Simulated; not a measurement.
# Calculations on BNH6O

**1. Relaxation**

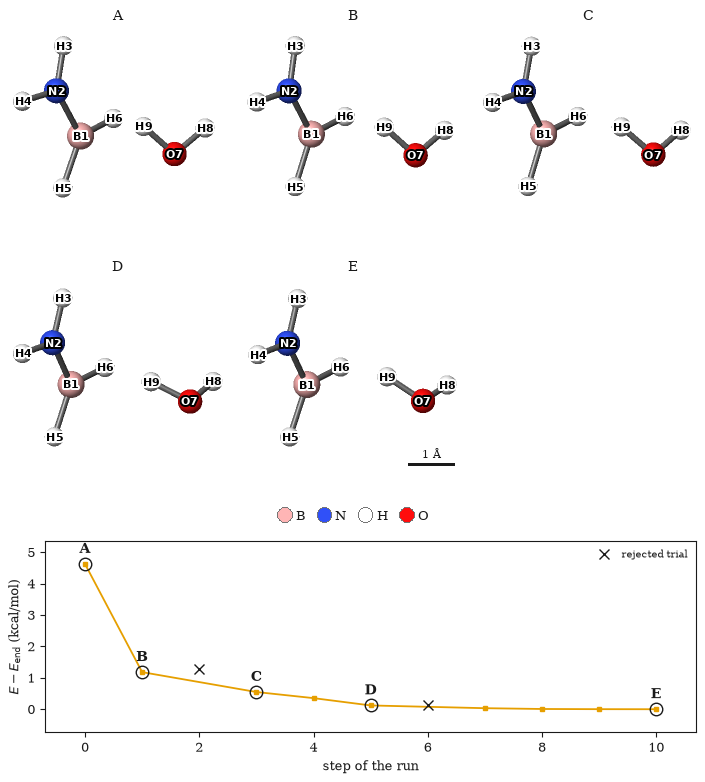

Frames of a relaxation of BNH6O, marked on the history of the run. The picture is a ball-and-stick view, seen from a free direction.

The run was meant to prepare an end point of a later path (reaction) calculation, from a guessed geometry; whether the relaxed structure still is that end point isn't judged here.

All numbers below come from RHF/def2-SVP. (no spin polarisation; force threshold 0.03 eV/Å; at most 50 steps)

### What happens along the run?

Over 8 accepted moves (10 points after the start) the energy falls by 4.63 kcal/mol. Largest force component: 2.3 eV/Å at the start, 0.0097 eV/Å at the end. The line search rejected the trial steps at points 2, 6 of the run, counted from 0. The largest move after the best rigid fit is that of O7, 0.50 Å. Largest moves by element: O 0.50 Å, B 0.23 Å, H 0.23 Å, N 0.14 Å. Near-neighbour distances that change, for instance: B1–N2 1.475 → 1.394 Å, O7–H9 0.969 → 0.946 Å. From step 0 to 1: O7 moves most (0.19 Å), energy −3.44 kcal/mol. From step 1 to 3: O7 moves most (0.10 Å), energy −0.63 kcal/mol. From step 3 to 5: O7 moves most (0.25 Å), energy −0.43 kcal/mol. From step 5 to 10: H9 moves most (0.11 Å), energy −0.12 kcal/mol.

```csv
step,"E − E(0), kcal/mol","largest force component, eV/Å",note
0,0.00,2.3407,
1,-3.44,1.2269,
2,-3.36,1.5327,rejected
3,-4.08,0.7290,
4,-4.27,0.7469,
5,-4.51,0.3314,
6,-4.49,0.3669,rejected
7,-4.59,0.0661,
8,-4.62,0.0781,
9,-4.62,0.0505,
10,-4.63,0.0097,
```

Limits of the set-up: the start holds two separate molecules, 2.3 Å apart at their closest, whose relative position is a soft coordinate and is computed without a dispersion correction; Hartree-Fock leaves out electron correlation.

**2. Relaxation**

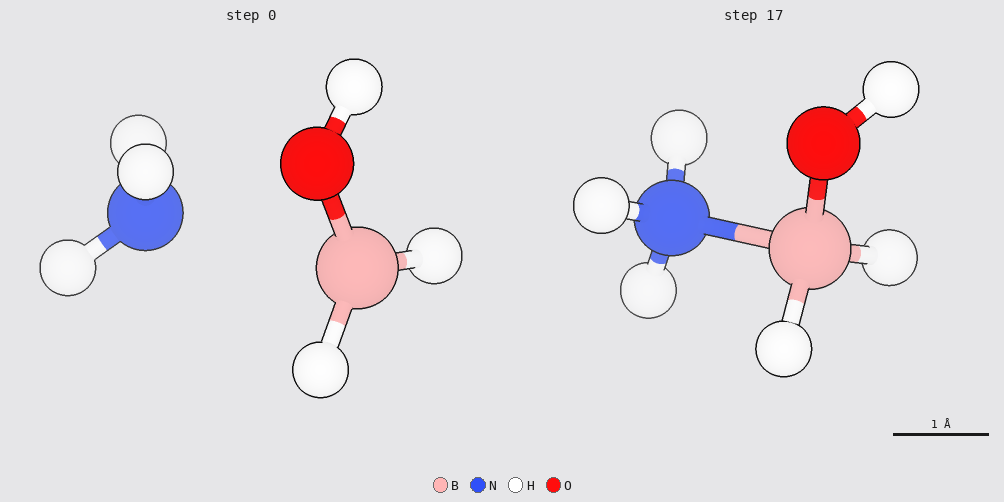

The structure of BNH$_{6}$O before (left) and after (right) a relaxation, at one scale.

Style: ball-and-stick. Shown at a tilt.

The run was meant to prepare an end point of a later path (reaction) calculation, from a guessed geometry; whether the relaxed structure still is that end point isn't judged here.

Method: RHF/def2-SVP.

The input:
```yaml
crystal:
  periodic: [false, false, false]
  atoms:
    - { symbol: B, position_ang: [-0.07972, 0.468543, -0.460427] }
    - { symbol: "N", position_ang: [-0.007641, -0.022889, 2.242986] }
    - { symbol: H, position_ang: [-0.808501, -0.111351, 2.844003] }
    - { symbol: H, position_ang: [0.80166, -0.307604, 2.764027] }
    - { symbol: H, position_ang: [1.061225, 0.169683, -0.654786] }
    - { symbol: H, position_ang: [-0.98862, -0.272902, -0.724179] }
    - { symbol: O, position_ang: [-0.332245, 1.755537, -0.034959] }
    - { symbol: H, position_ang: [-1.252306, 1.952011, 0.036113] }
    - { symbol: H, position_ang: [0.096547, 0.968673, 1.995021] }
basis:
  gaussian: { orbitals: def2-SVP }
hamiltonian:
  xc: hf
relax:
  f_tol: 0.03
  max_steps: 50
output:
  orbitals: {}
```

Command:
```bash
dft run input.yaml --threads 1 --pin off --max-ram 2048MiB --backend cpu --events-out ev --progress --plain --runs-dir out
```

What changed between the two?

Answer. After 16 accepted moves (17 points after the start) the energy has fallen by 0.285 eV. The largest force component goes from 1 to 0.012 eV/Å. The line search rejected the trial step at point 10 of the run, counted from 0. The atom that moves furthest after the best rigid fit is H4 (0.88 Å). Largest moves by element: H 0.88 Å, B 0.62 Å, N 0.45 Å, O 0.24 Å. Among the contacts that change: B1–N2 2.749 → 1.724 Å, B1–O7 1.379 → 1.420 Å, B1–H5 1.195 → 1.222 Å, B1–H6 1.202 → 1.226 Å. New bonds form, among them: B1–N2 (2.75 → 1.72 Å). Bond angles that change, for instance: H5–B1–H6 122.1° → 114.3°, H6–B1–O7 120.3° → 116.4°, H5–B1–O7 117.3° → 114.9°.

Limits of the set-up: the start holds two separate molecules, 2.2 Å apart at their closest, whose relative position is a soft coordinate and is computed without a dispersion correction; Hartree-Fock leaves out electron correlation.

**3. Path**

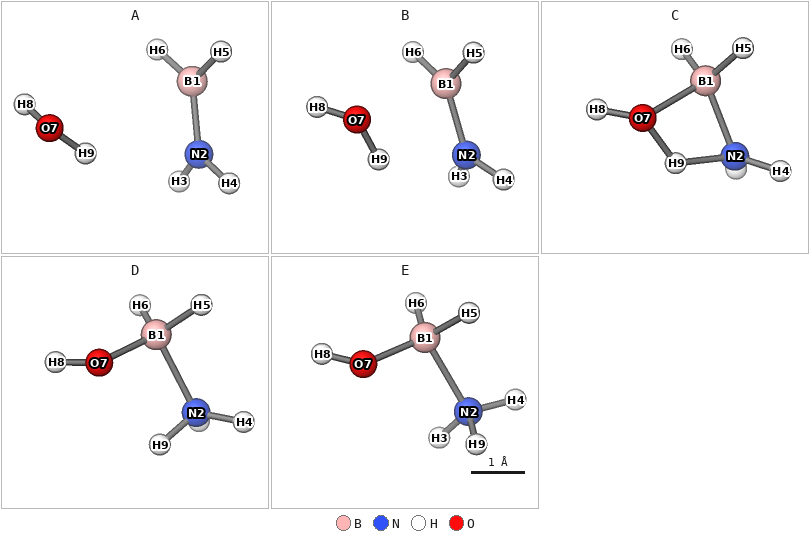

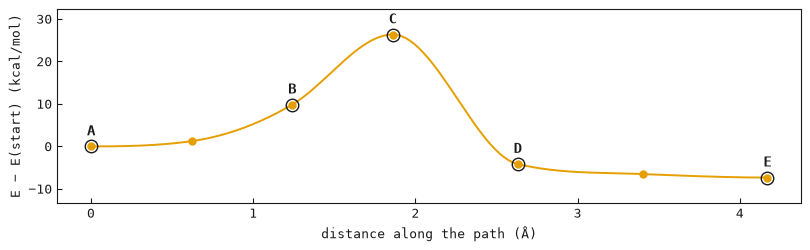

A nudged-elastic-band calculation for BNH$_{6}$O, made up at the start of BNH$_{4}$ and H$_{2}$O. Images are numbered from 0 (start) to 6 (end). Frames A to E are images 0, 2, 3, 4, 6. Style: ball-and-stick. Shown at a tilt.

Level of theory: RHF/def2-SVP. Set-up: 5 movable images; climbing image; force threshold 0.05 eV/Å; iteration limit 60; starting path through a guess of the saddle point.

> Read off the barrier and say what moves.

The energy climbs by 26.3 kcal/mol to image 3 and then falls by 33.7 kcal/mol, so the end point sits at −7.3 kcal/mol. Breaking: O7–H9 (0.95 → 1.17 at the top → 2.66 Å). Forming: B1–O7 (3.30 → 1.60 at the top → 1.42 Å), N2–H9 (2.54 → 1.32 at the top → 1.01 Å). The band converged in 14 iterations, with a climbing image at the top. At the top, the vibrational analysis gives one imaginary mode (1772i cm⁻¹), as a transition state must have.

Limits of the set-up: the start holds two separate molecules, 2.5 Å apart at their closest, whose relative position is a soft coordinate and is computed without a dispersion correction; Hartree-Fock leaves out electron correlation.

The run took 35 s on 1 thread of Intel(R) Xeon(R) 6975P-C (Granite Rapids) (shared host), peak memory 0.15 GiB.
